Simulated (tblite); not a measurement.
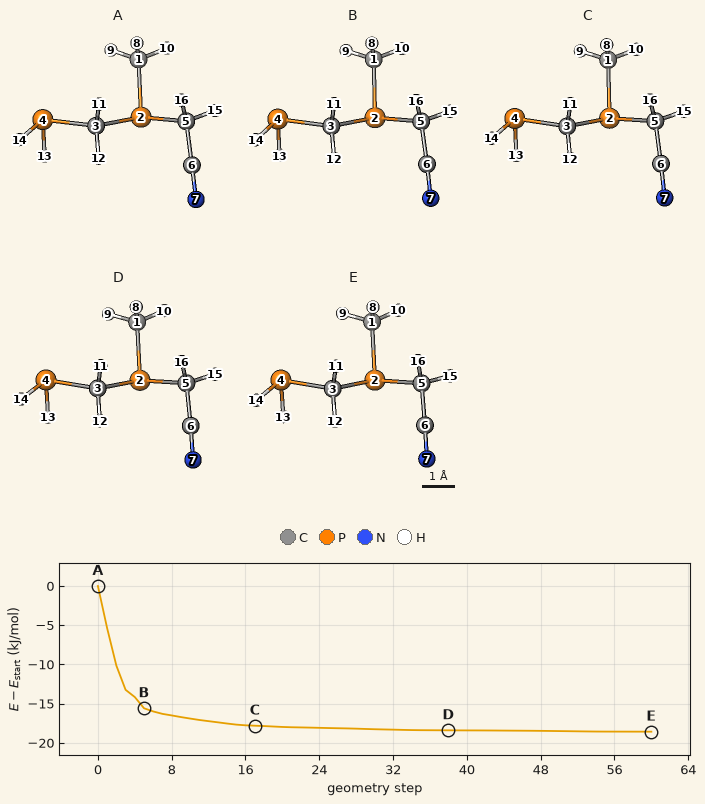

Frames of a relaxation of C4H9NP2, marked on the history of the run. A ball-and-stick model, seen at a tilt.

All numbers below come from tblite, GFN2-xTB geometry optimisation, gas phase. 

Q: What happens along the run?

A: H9 moves most after the best rigid fit: 0.18 Å. Largest moves by element: H 0.18 Å, N 0.17 Å, P 0.13 Å, C 0.09 Å. Some distances before and after: P2–C5 1.834 → 1.883 Å, C5–C6 1.473 → 1.432 Å, P4–H13 1.429 → 1.393 Å, C3–P4 1.843 → 1.865 Å. Bond angles that change, for instance: P2–C3–P4 115.4° → 107.0°, C3–P2–C5 100.8° → 97.2°, P2–C1–H9 111.4° → 108.0°. Over 60 geometry steps the energy falls by 18.6 kJ/mol. From step 0 to 5: P2 moves most (0.06 Å), energy −15.6 kJ/mol. From step 5 to 17: P4 moves most (0.07 Å), energy −2.22 kJ/mol. From step 17 to 38: H9 moves most (0.08 Å), energy −0.59 kJ/mol. From step 38 to 60: N7 moves most (0.09 Å), energy −0.17 kJ/mol.

Time and hardware: the GFN2-xTB geometry optimisation behind this (16 atoms in its input) took 0.41 s of wall time on one thread of Arm Neoverse V1, with a peak memory of 0.18 GiB. The host was shared with other jobs.
